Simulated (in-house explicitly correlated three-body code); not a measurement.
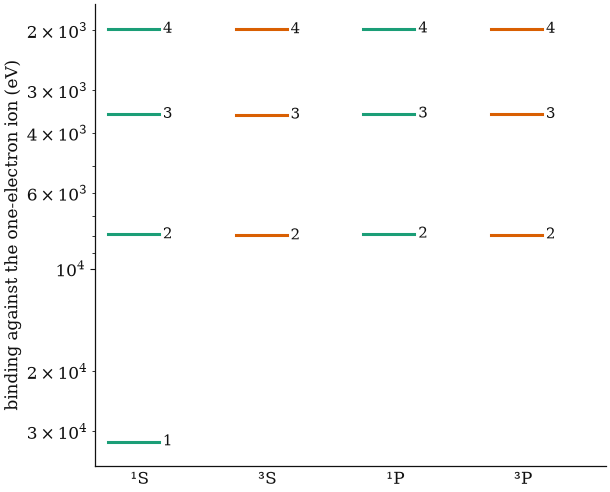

Two electrons around a point charge Z = 49.225. Computed variationally in 260 exponentially correlated functions with an in-house code, non-relativistic, converged to about 10⁻⁸ of the energy. The plot shows the bound S and P states that converged, by term and principal number n, on a logarithmic scale of binding.

Q: Describe the level scheme.

A: The ground state is bound by 32.14 keV. The n = 2 states drawn run, from the deepest, 2 ³S (7992 eV), 2 ³P (7942 eV), 2 ¹S (7935 eV), 2 ¹P (7898 eV). Exchange puts 2 ³S below 2 ¹S by 57.0 eV and 2 ³P below 2 ¹P by 43.5 eV. Quantum defects n − (Z − 1)/√(2 E(binding)): 2 ³S 0.010, 2 ³P 0.004, 2 ¹S 0.003, 2 ¹P −0.002.

The run behind this took 21 s on one thread of AMD EPYC 9R14 (Zen 4). The host was shared with other jobs, which can slow a run.
